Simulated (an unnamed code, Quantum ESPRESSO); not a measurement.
# F-SiSi-F chair, 1 layer in a field-effect set-up, part 3 of 6

How rigid are the bands of F-SiSi-F chair, 1 layer under field-effect doping?

Quantum ESPRESSO 7.5; plane-wave DFT, PBE, GBRV ultrasoft pseudopotentials; geometry by the unnamed code with PAW datasets.

So far. Step 3 (Self-consistent run: neutral sheet, no gate): The run needed 13 iterations to bring the estimated error under 1e-07 Ry.

### Step 6. Band structure: neutral sheet, no gate

A bands run reads the converged density and follows the path given under K_POINTS.

Contents of g0.bands.in:

```
&control
  prefix = 'g0.bands'
  outdir = './out'
  pseudo_dir = './pseudo'
  calculation = 'bands'
  tefield = .true.
  dipfield = .true.
/
&system
  ibrav = 0
  nat = 4
  ntyp = 2
  ecutwfc = 40
  ecutrho = 200
  occupations = 'smearing'
  smearing = 'fd'
  degauss = 0.004
  edir = 3
  emaxpos = 0.210222
  eopreg = 0.01
  eamp = 0.0
  nbnd = 17
/
&electrons
  conv_thr = 1e-07
  mixing_beta = 0.4
  electron_maxstep = 120
  mixing_mode = 'local-TF'
/
ATOMIC_SPECIES
  F   18.9984  f_pbe_v1.4.uspp.F.UPF
  Si  28.0850  si_pbe_v1.uspp.F.UPF
CELL_PARAMETERS angstrom
  3.96635356955569 0.00000000000000 0.00000000000000
  -1.98317678477785 3.43496295162632 -0.00000000000000
  0.00000000000000 -0.00000000000000 26.10000000000000
ATOMIC_POSITIONS crystal
  F   0.666666666667 0.333333333333 0.424219037566
  Si  0.666666666667 0.333333333333 0.486577139182
  Si  0.333333333333 0.666666666667 0.513422877535
  F   0.333333333333 0.666666666667 0.575780945716
K_POINTS crystal_b
4
  0.0000000000 0.0000000000 0.0000000000 14
  0.5000000000 0.0000000000 0.0000000000 14
  0.3333333333 0.3333333333 0.0000000000 14
  0.0000000000 0.0000000000 0.0000000000 1
```

On the command line:

```sh
cp -r out/g0.save out/g0.bands.save
cp out/g0.xml out/g0.bands.xml
OMP_NUM_THREADS=1 mpirun -n 4 pw.x -nk 4 -in g0.bands.in > g0.bands.out
```

Log:

```text
[banner, memory and clock lines left out]
Program PWSCF v.7.5 starts

          URL

     Presently no symmetry can be used with electric field

     Atomic positions and unit cell read from directory:
     ./out/g0.bands.save/

     G-vector sticks info

     bravais-lattice index     =            0
     lattice parameter (alat)  =       7.4953  a.u.
     unit-cell volume          =    2399.6649 (a.u.)^3
     number of atoms/cell      =            4
     number of atomic types    =            2
     number of electrons       =        22.00
     number of Kohn-Sham states=           17
     kinetic-energy cutoff     =      40.0000  Ry
     charge density cutoff     =     200.0000  Ry
     Exchange-correlation= SLA  PW   PBE  PBE
                           (   1   4   3   4   0   0   0)

     celldm(1)=   7.495322  celldm(2)=   0.000000  celldm(3)=   0.000000
     celldm(4)=   0.000000  celldm(5)=   0.000000  celldm(6)=   0.000000

     crystal axes: (cart. coord. in units of alat)
               a(1) = (   1.000000   0.000000   0.000000 )
               a(2) = (  -0.500000   0.866025  -0.000000 )
               a(3) = (   0.000000  -0.000000   6.580351 )

     reciprocal axes: (cart. coord. in units 2 pi/alat)
               b(1) = (  1.000000  0.577350  0.000000 )
               b(2) = ( -0.000000  1.154701  0.000000 )
               b(3) = ( -0.000000  0.000000  0.151968 )

     PseudoPot. # 1 for F  read from file:
     ./pseudo/f_pbe_v1.4.uspp.F.UPF
     Pseudo is Ultrasoft, Zval =  7.0
     Generated by new atomic code, or converted to UPF format
     Using radial grid of  799 points,  4 beta functions with:
                l(1) =   0
                l(2) =   0
                l(3) =   1
                l(4) =   1
     Q(r) pseudized with  8 coefficients,  rinner =    0.950   0.950   0.950

     PseudoPot. # 2 for Si read from file:
     ./pseudo/si_pbe_v1.uspp.F.UPF
     Pseudo is Ultrasoft + core correction, Zval =  4.0
     Generated by new atomic code, or converted to UPF format
     Using radial grid of  899 points,  6 beta functions with:
                l(1) =   0
                l(2) =   0
                l(3) =   1
                l(4) =   1
                l(5) =   2
                l(6) =   2
     Q(r) pseudized with  8 coefficients,  rinner =    0.900   0.900   0.900
                                                       0.900   0.900

     atomic species   valence    mass     pseudopotential
     F                 7.00    18.99840     F ( 1.00)
     Si                4.00    28.08500     Si( 1.00)

     No symmetry found

   Cartesian axes

     site n.     atom                  positions (alat units)
         1        F      tau(   1) = (   0.5000000   0.2886751   2.7915103  )
         2        Si     tau(   2) = (   0.5000000   0.2886751   3.2018485  )
         3        Si     tau(   3) = (  -0.0000000   0.5773503   3.3785029  )
         4        F      tau(   4) = (  -0.0000000   0.5773503   3.7888409  )

     number of k points=    43  Fermi-Dirac smearing, width (Ry)=  0.0040
                       cart. coord. in units 2pi/alat
        k(    1) = (   0.0000000   0.0000000   0.0000000), wk =   0.0465116
        k(    2) = (   0.0357143   0.0206197   0.0000000), wk =   0.0465116
        k(    3) = (   0.0714286   0.0412393   0.0000000), wk =   0.0465116
        k(    4) = (   0.1071429   0.0618590   0.0000000), wk =   0.0465116
        k(    5) = (   0.1428571   0.0824786   0.0000000), wk =   0.0465116
        k(    6) = (   0.1785714   0.1030983   0.0000000), wk =   0.0465116
        k(    7) = (   0.2142857   0.1237179   0.0000000), wk =   0.0465116
        k(    8) = (   0.2500000   0.1443376   0.0000000), wk =   0.0465116
        k(    9) = (   0.2857143   0.1649572   0.0000000), wk =   0.0465116
        k(   10) = (   0.3214286   0.1855769   0.0000000), wk =   0.0465116
        k(   11) = (   0.3571429   0.2061965   0.0000000), wk =   0.0465116
        k(   12) = (   0.3928571   0.2268162   0.0000000), wk =   0.0465116
        k(   13) = (   0.4285714   0.2474358   0.0000000), wk =   0.0465116
        k(   14) = (   0.4642857   0.2680555   0.0000000), wk =   0.0465116
        k(   15) = (   0.5000000   0.2886751   0.0000000), wk =   0.0465116
        k(   16) = (   0.4880952   0.3092948   0.0000000), wk =   0.0465116
        k(   17) = (   0.4761905   0.3299144   0.0000000), wk =   0.0465116
        k(   18) = (   0.4642857   0.3505341   0.0000000), wk =   0.0465116
        k(   19) = (   0.4523810   0.3711537   0.0000000), wk =   0.0465116
        k(   20) = (   0.4404762   0.3917734   0.0000000), wk =   0.0465116
        k(   21) = (   0.4285714   0.4123930   0.0000000), wk =   0.0465116
        k(   22) = (   0.4166667   0.4330127   0.0000000), wk =   0.0465116
        k(   23) = (   0.4047619   0.4536324   0.0000000), wk =   0.0465116
        k(   24) = (   0.3928571   0.4742520   0.0000000), wk =   0.0465116
        k(   25) = (   0.3809524   0.4948717   0.0000000), wk =   0.0465116
        k(   26) = (   0.3690476   0.5154913   0.0000000), wk =   0.0465116
        k(   27) = (   0.3571429   0.5361110   0.0000000), wk =   0.0465116
        k(   28) = (   0.3452381   0.5567306   0.0000000), wk =   0.0465116
        k(   29) = (   0.3333333   0.5773503   0.0000000), wk =   0.0465116
        k(   30) = (   0.3095238   0.5361110   0.0000000), wk =   0.0465116
        k(   31) = (   0.2857143   0.4948717   0.0000000), wk =   0.0465116
        k(   32) = (   0.2619048   0.4536324   0.0000000), wk =   0.0465116
        k(   33) = (   0.2380952   0.4123930   0.0000000), wk =   0.0465116
        k(   34) = (   0.2142857   0.3711537   0.0000000), wk =   0.0465116
        k(   35) = (   0.1904762   0.3299144   0.0000000), wk =   0.0465116
        k(   36) = (   0.1666667   0.2886751   0.0000000), wk =   0.0465116
        k(   37) = (   0.1428571   0.2474358   0.0000000), wk =   0.0465116
        k(   38) = (   0.1190476   0.2061965   0.0000000), wk =   0.0465116
        k(   39) = (   0.0952381   0.1649572   0.0000000), wk =   0.0465116
        k(   40) = (   0.0714286   0.1237179   0.0000000), wk =   0.0465116
        k(   41) = (   0.0476190   0.0824786   0.0000000), wk =   0.0465116
        k(   42) = (   0.0238095   0.0412393   0.0000000), wk =   0.0465116
        k(   43) = (   0.0000000   0.0000000   0.0000000), wk =   0.0465116

     Dense  grid:   114499 G-vectors     FFT dimensions: (  36,  36, 225)

     Smooth grid:    81739 G-vectors     FFT dimensions: (  32,  32, 200)

     The potential is recalculated from file :
     ./out/g0.bands.save/charge-density

     negative rho (up, down):  1.305E-03 0.000E+00

     Adding external electric field

[...]
-9.4112  -6.9790  -5.2105  -2.8836  -1.5628   1.2318   1.7869   1.9063
     2.3449

          k = 0.2857 0.1650 0.0000 ( 10303 PWs)   bands (ev):

   -28.9384 -28.9222 -14.0487 -11.8388 -10.4149 -10.1031  -9.7900  -9.5419
    -9.3805  -7.3258  -5.3191  -2.7923  -1.5786   1.7342   1.9676   2.1231
     2.4830

          k = 0.3214 0.1856 0.0000 ( 10279 PWs)   bands (ev):

   -28.9356 -28.9213 -13.8854 -11.9017 -10.4544 -10.1796  -9.8107  -9.5475
    -9.3455  -7.6339  -5.4138  -2.7486  -1.5128   1.6439   2.2508   2.3754
     2.7951

          k = 0.3571 0.2062 0.0000 ( 10255 PWs)   bands (ev):

   -28.9330 -28.9205 -13.7144 -11.9825 -10.4961 -10.2445  -9.8290  -9.5527
    -9.3067  -7.8985  -5.4929  -2.7468  -1.3706   1.2684   2.6775   2.7526
     3.0955

          k = 0.3929 0.2268 0.0000 ( 10243 PWs)   bands (ev):

   -28.9307 -28.9200 -13.5435 -12.0793 -10.5371 -10.2940  -9.8442  -9.5572
    -9.2657  -8.1154  -5.5552  -2.7677  -1.1734   0.9047   3.0047   3.1837
     3.4153

          k = 0.4286 0.2474 0.0000 ( 10227 PWs)   bands (ev):

   -28.9289 -28.9197 -13.3861 -12.1824 -10.5720 -10.3274  -9.8556  -9.5606
    -9.2261  -8.2802  -5.6001  -2.7934  -0.9474   0.5682   3.3512   3.4725
     3.7576

          k = 0.4643 0.2681 0.0000 ( 10195 PWs)   bands (ev):

   -28.9277 -28.9196 -13.2661 -12.2696 -10.5952 -10.3465  -9.8627  -9.5627
    -9.1953  -8.3856  -5.6272  -2.8126  -0.7314   0.2890   3.6104   3.7047
     4.1078

          k = 0.5000 0.2887 0.0000 ( 10186 PWs)   bands (ev):

   -28.9273 -28.9196 -13.2189 -12.3059 -10.6033 -10.3527  -9.8651  -9.5634
    -9.1833  -8.4224  -5.6362  -2.8196  -0.6240   0.1610   3.6481   4.0219
     4.0366

          k = 0.4881 0.3093 0.0000 ( 10212 PWs)   bands (ev):

   -28.9273 -28.9196 -13.2158 -12.3067 -10.6018 -10.3526  -9.8684  -9.5660
    -9.1799  -8.4231  -5.6653  -2.7777  -0.6168   0.1630   3.6065   4.0272
     4.0363

          k = 0.4762 0.3299 0.0000 ( 10206 PWs)   bands (ev):

   -28.9271 -28.9196 -13.2062 -12.3094 -10.5973 -10.3522  -9.8783  -9.5736
    -9.1697  -8.4250  -5.7469  -2.6576  -0.5949   0.1689   3.4956   4.0339
     4.0350

          k = 0.4643 0.3505 0.0000 ( 10214 PWs)   bands (ev):

   -28.9269 -28.9196 -13.1904 -12.3140 -10.5897 -10.3516  -9.8946  -9.5851
    -9.1536  -8.4285  -5.8676  -2.4736  -0.5574   0.1783   3.3388   4.0248
     4.0324

          k = 0.4524 0.3712 0.0000 ( 10212 PWs)   bands (ev):

   -28.9266 -28.9196 -13.1684 -12.3210 -10.5792 -10.3509  -9.9171  -9.5996
    -9.1324  -8.4340  -6.0120  -2.2422  -0.5027   0.1905   3.1536   3.9980
     4.0050

          k = 0.4405 0.3918 0.0000 ( 10208 PWs)   bands (ev):

   -28.9262 -28.9196 -13.1403 -12.3307 -10.5656 -10.3501  -9.9452  -9.6157
    -9.1072  -8.4422  -6.1669  -1.9794  -0.4277   0.2045   2.9526   3.9345
     3.9362

          k = 0.4286 0.4124 0.0000 ( 10194 PWs)   bands (ev):

   -28.9258 -28.9196 -13.1063 -12.3438 -10.5492 -10.3493  -9.9786  -9.6325
    -9.0784  -8.4538  -6.3218  -1.7001  -0.3272   0.2187   2.7450   3.8135
     3.8195

          k = 0.4167 0.4330 0.0000 ( 10222 PWs)   bands (ev):

   -28.9253 -28.9196 -13.0666 -12.3610 -10.5299 -10.3487 -10.0165  -9.6492
    -9.0467  -8.4697  -6.4690  -1.4198  -0.1931   0.2308   2.5382   3.6332
     3.6649

          k = 0.4048 0.4536 0.0000 ( 10210 PWs)   bands (ev):

   -28.9247 -28.9197 -13.0215 -12.3830 -10.5078 -10.3482 -10.0580  -9.6648
    -9.0121  -8.4909  -6.6028  -1.1548  -0.0145   0.2376   2.3394   3.4126
     3.4865

          k = 0.3929 0.4743 0.0000 ( 10200 PWs)   bands (ev):

   -28.9241 -28.9198 -12.9713 -12.4107 -10.4831 -10.3479 -10.1021  -9.6789
    -8.9750  -8.5182  -6.7189  -0.9190   0.2181   0.2347   2.1556   3.1726
     3.2949

          k = 0.3810 0.4949 0.0000 ( 10198 PWs)   bands (ev):

   -28.9236 -28.9199 -12.9163 -12.4448 -10.4560 -10.3478 -10.1475  -9.6910
    -8.9351  -8.5520  -6.8147  -0.7174   0.2164   0.5053   1.9943   2.9268
     3.0964

          k = 0.3690 0.5155 0.0000 ( 10220 PWs)   bands (ev):

   -28.9230 -28.9201 -12.8571 -12.4861 -10.4267 -10.3479 -10.1929  -9.7006
    -8.8923  -8.5923  -6.8885  -0.5444   0.1765   0.8367   1.8633   2.6847
     2.8950

          k = 0.3571 0.5361 0.0000 ( 10222 PWs)   bands (ev):

   -28.9224 -28.9204 -12.7940 -12.5353 -10.3960 -10.3480 -10.2366  -9.7076
    -8.8465  -8.6385  -6.9400  -0.3906   0.1095   1.1931   1.7689   2.4576
     2.6933

          k = 0.3452 0.5567 0.0000 ( 10216 PWs)   bands (ev):

   -28.9218 -28.9208 -12.7277 -12.5928 -10.3655 -10.3480 -10.2758  -9.7118
    -8.7971  -8.6895  -6.9699  -0.2476   0.0132   1.5335   1.7139   2.2778
     2.4930

          k = 0.3333 0.5774 0.0000 ( 10218 PWs)   bands (ev):

   -28.9215 -28.9210 -12.6589 -12.6585 -10.3476 -10.3474 -10.2974  -9.7132
    -8.7439  -8.7437  -6.9795  -0.1103  -0.1103   1.6966   1.7010   2.2955
     2.2957

          k = 0.3095 0.5361 0.0000 ( 10204 PWs)   bands (ev):

   -28.9225 -28.9204 -12.8148 -12.5156 -10.3922 -10.3435 -10.2427  -9.7080
    -8.8563  -8.6232  -6.9446  -0.4177   0.1561   1.4167   1.7449   1.9230
     2.9965

          k = 0.2857 0.4949 0.0000 ( 10222 PWs)   bands (ev):

   -28.9241 -28.9198 -12.9990 -12.3711 -10.4344 -10.3324 -10.1671  -9.6938
    -8.9658  -8.4799  -6.8487  -0.7676   0.3935   1.0738   1.5253   1.9249
     3.6721

          k = 0.2619 0.4536 0.0000 ( 10184 PWs)   bands (ev):

   -28.9262 -28.9195 -13.2029 -12.2319 -10.4568 -10.3103 -10.0907  -9.6732
    -9.0661  -8.3082  -6.7028  -1.1287   0.4244   0.9775   1.1802   2.1291
     3.5793

          k = 0.2381 0.4124 0.0000 ( 10194 PWs)   bands (ev):

   -28.9287 -28.9196 -13.4169 -12.1047 -10.4611 -10.2743 -10.0172  -9.6489
    -9.1548  -8.1023  -6.5154  -1.4838   0.1778   0.8538   1.2138   2.3705
     3.1977

          k = 0.2143 0.3712 0.0000 ( 10245 PWs)   bands (ev):

   -28.9316 -28.9201 -13.6317 -11.9949 -10.4508 -10.2228  -9.9491  -9.6236
    -9.2314  -7.8570  -6.2942  -1.8236  -0.0978   0.5507   1.5391   2.6208
     2.8144

          k = 0.1905 0.3299 0.0000 ( 10251 PWs)   bands (ev):

   -28.9347 -28.9210 -13.8393 -11.9056 -10.4296 -10.1567  -9.8879  -9.5991
    -9.2965  -7.5688  -6.0469  -2.1431  -0.3436   0.2730   1.8926   2.4650
     2.8034

          k = 0.1667 0.2887 0.0000 ( 10271 PWs)   bands (ev):

   -28.9380 -28.9221 -14.0333 -11.8370 -10.4012 -10.0793  -9.8344  -9.5769
    -9.3511  -7.2360  -5.7828  -2.4389  -0.5471   0.0222   2.0818   2.3380
     2.5613

          k = 0.1429 0.2474 0.0000 ( 10293 PWs)   bands (ev):

   -28.9413 -28.9233 -14.2090 -11.7871 -10.3690  -9.9956  -9.7889  -9.5579
    -9.3962  -6.8603  -5.5131  -2.7092  -0.7029  -0.1998   1.8270   2.2451
     2.4170

          k = 0.1190 0.2062 0.0000 ( 10311 PWs)   bands (ev):

   -28.9445 -28.9247 -14.3625 -11.7524 -10.3359  -9.9114  -9.7510  -9.5425
    -9.4330  -6.4461  -5.2510  -2.9535  -0.8083  -0.3913   1.5836   1.6278
     2.1120

          k = 0.0952 0.1650 0.0000 ( 10295 PWs)   bands (ev):

   -28.9474 -28.9260 -14.4912 -11.7293 -10.3047  -9.8324  -9.7204  -9.5307
    -9.4624  -6.0023  -5.0115  -3.1727  -0.8637  -0.5508   0.9099   1.3779
     1.9203

          k = 0.0714 0.1237 0.0000 ( 10287 PWs)   bands (ev):

   -28.9498 -28.9272 -14.5931 -11.7147 -10.2777  -9.7640  -9.6965  -9.5225
    -9.4850  -5.5437  -4.8092  -3.3716  -0.8749  -0.6768   0.2402   1.2132
     1.7754

          k = 0.0476 0.0825 0.0000 ( 10283 PWs)   bands (ev):

   -28.9516 -28.9281 -14.6668 -11.7061 -10.2571  -9.7106  -9.6791  -9.5177
    -9.5014  -5.0964  -4.6565  -3.5593  -0.8563  -0.7684  -0.3205   1.0918
     1.6726

          k = 0.0238 0.0412 0.0000 ( 10273 PWs)   bands (ev):

   -28.9527 -28.9286 -14.7114 -11.7016 -10.2441  -9.6765  -9.6683  -9.5154
    -9.5115  -4.7127  -4.5621  -3.7403  -0.8299  -0.8275  -0.7029   1.0169
     1.6110

          k = 0.0000 0.0000 0.0000 ( 10257 PWs)   bands (ev):

   -28.9531 -28.9288 -14.7263 -11.7002 -10.2397  -9.6646  -9.6646  -9.5148
    -9.5148  -4.5303  -4.5303  -3.8441  -0.8713  -0.8178  -0.8178   0.9914
     1.5905

     XML data file, pseudopotentials, collected wavefunctions

[key lines of the parts left out:]
Dipole field         -0.0000 Ry au,
```

Numbers from this step:

| Quantity | Value |
| --- | --- |
| valence top, on the run's zero | -4.530 eV |
| conduction bottom, on the run's zero | -3.844 eV |
| gap by band count | 0.6862 eV |

Band numbers count within the set of bands kept for display. Electronic bands along the path, in eV, zero at the highest filled level of the SCF mesh; v1 is the highest filled band, c1 the lowest empty one:

| point | v4 | v3 | v2 | v1 | c1 | c2 | c3 | c4 |
| --- | --- | --- | --- | --- | --- | --- | --- | --- |
| Γ | -4.98 | -4.98 | 0.00 | 0.00 | 0.69 | 3.66 | 3.71 | 3.71 |
| M | -5.03 | -4.65 | -3.89 | -1.11 | 1.71 | 3.91 | 4.69 | 8.18 |
| K | -5.18 | -4.21 | -4.21 | -2.45 | 4.42 | 4.42 | 6.23 | 6.23 |
| Γ | -4.98 | -4.98 | 0.00 | 0.00 | 0.69 | 3.66 | 3.71 | 3.71 |

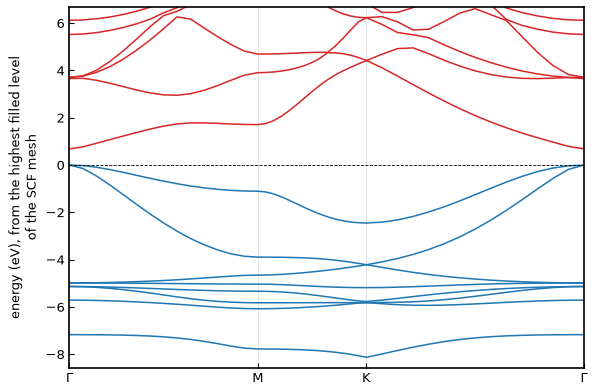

Electronic bands along the path; lines of filled and empty bands in two colours.

Along this path the valence top lies at Γ and the conduction bottom at Γ.

(Continued in part 4 of 6.)

[Logs are printed without paths, hosts, clocks, repeated set-up lines and the standing remarks that a program may print on its own settings, such as how far it seeks lower states.]

[Hosts, paths, dates, database ids (printed as entryN), source tags and the programs' standing remarks are cut or masked in the printed files.]

[Maps of the electrostatic potential energy from the unnamed code leave out the sawtooth potential of an applied field or a dipole correction, so their vacuum need not be flat; planar profiles and work functions include it.]
